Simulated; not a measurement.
# Which axis? Three views of Ba₃PbO

Ba₃PbO, tetragonal, space group I4/mcm (No. 140); a = 7.650 Å and c = 10.848 Å. This is the relaxed structure, by PBEsol.

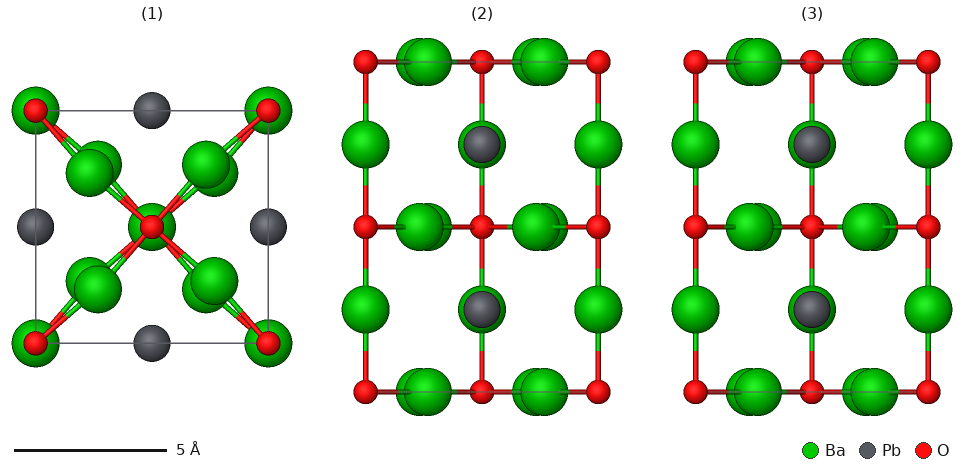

**Which panel looks down c?** Panel (1). Down c the outline of a tetragonal cell is a square, 7.65 Å on a side. The other two show rectangles of 7.65 by 10.85 Å.

Atoms that lie behind one another merge in such a view: the 45 balls drawn show at 27 places down a, 27 places down b and 17 places down c.

The structure was constructed for the calculation and doesn't come from an experiment.

The run (cell relaxation, PBEsol, Ba3PbO, 10 atoms, k-mesh 8×8×8, cutoff 420 eV) took 1.7 min on 8 threads of Arm Neoverse V1, shared host.
